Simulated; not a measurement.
**Run report: C2H6BClO, single-point calculation**

System: C2H6BClO, SMILES CCB(O)Cl.
Method: B3LYP/6-31G*, RKS.

The geometry comes from this level: PBE0-D4/def2-TZVP.

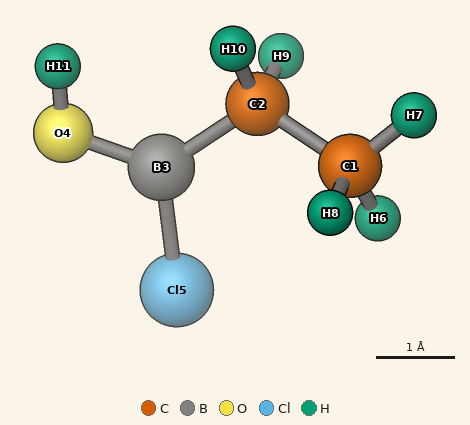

*The structure (ball-and-stick view, seen at a tilt; atoms are numbered from 1 in the order of the input).*

Bond lengths as drawn: B–C 1.57 Å, B–Cl 1.77 Å, B–O 1.35 Å, C–C 1.52 Å, C–H 1.09 to 1.10 Å and H–O 0.96 Å.

### Input file
```yaml
crystal:
  periodic: [false, false, false]
  atoms:
    - symbol: C
      position_ang: [-0.884000, 0.002100, -1.161800]
    - symbol: C
      position_ang: [0.025600, -0.534500, -0.062600]
    - symbol: B
      position_ang: [0.770700, 0.529100, 0.819400]
    - symbol: O
      position_ang: [1.130700, 0.323800, 2.105000]
    - symbol: Cl
      position_ang: [1.249100, 2.093000, 0.145300]
    - symbol: H
      position_ang: [-0.331000, 0.646200, -1.847300]
    - symbol: H
      position_ang: [-1.326500, -0.809500, -1.743400]
    - symbol: H
      position_ang: [-1.700400, 0.597000, -0.745900]
    - symbol: H
      position_ang: [0.815500, -1.152200, -0.515400]
    - symbol: H
      position_ang: [-0.530900, -1.220300, 0.589000]
    - symbol: H
      position_ang: [0.846500, -0.531600, 2.438300]
basis:
  gaussian:
    orbitals: 6-31G_st_-spherical.json
hamiltonian:
  xc: {name: B3LYP}
accuracy: high
output: {orbitals: {seedname: orbitals}}
```

Run as:
```bash
dft run input.yaml --threads 1 --pin off --max-ram 2610MiB --events-out events.jsonl --progress --plain --runs-dir runs
```

### What the program printed
```
Functional definition: B3LYP
  name "B3LYP"
  parameter a0 = 0.2
  parameter ax = 0.72
  parameter ac = 0.81
  exchange = (1 - a0 - ax)*slater_x + ax*b88_x + a0*exact_x
  correlation = (1 - ac)*vwn_rpa_c + ac*lyp_c
2067 factors; integrals over basis functions are off by at most 4.0e-9 eV
mean field evaluation 1: about -17412.5863 eV, gradient 6.1e1 eV
mean field evaluation 2: about -17406.4280 eV, gradient 8.3e1 eV
mean field evaluation 4: about -17420.3269 eV, gradient 2.7e0 eV
mean field evaluation 8: about -17420.5563 eV, gradient 3.7e-1 eV
mean field evaluation 16: about -17420.5567 eV, gradient 3.8e-5 eV
mean field -17420.55668306 eV, -640.1936500249 hartree, gradient 9.7e-8 eV, S^2 0.000000; 0 other end points of the search recorded, 0 dependent functions left out
reference -17420.55672051 eV, -640.1936514012 hartree; 24, 24 occupied and 62, 62 virtual orbitals, 2067 factors
Total energy: -17420.55672051 eV, -640.1936514012 hartree
```

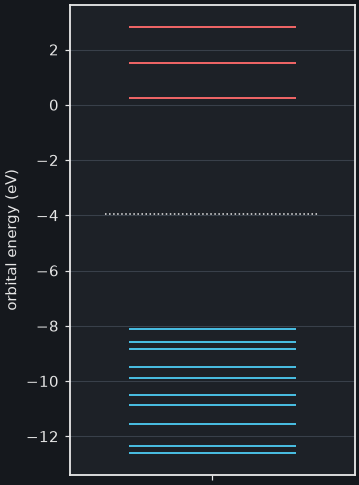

*Orbital energies near the frontier; the dotted line parts filled from empty levels, and levels within 0.02 eV of each other stand side by side.*

Highest filled −8.13 eV, lowest empty 0.26 eV, 8.39 eV apart.

### Key numbers

| quantity | value |
| --- | --- |
| outcome | converged |
| total energy | −640.193651 hartree |
| basis functions | 86 |
| SCF solution under orbital rotations | stable |
| HOMO | −8.13 eV |
| LUMO | 0.26 eV |
| hardware | 1 thread of Arm Neoverse V1, 24 GiB of memory available, shared host |
| wall time | 9.3 s |
| peak memory | 0.31 GiB |
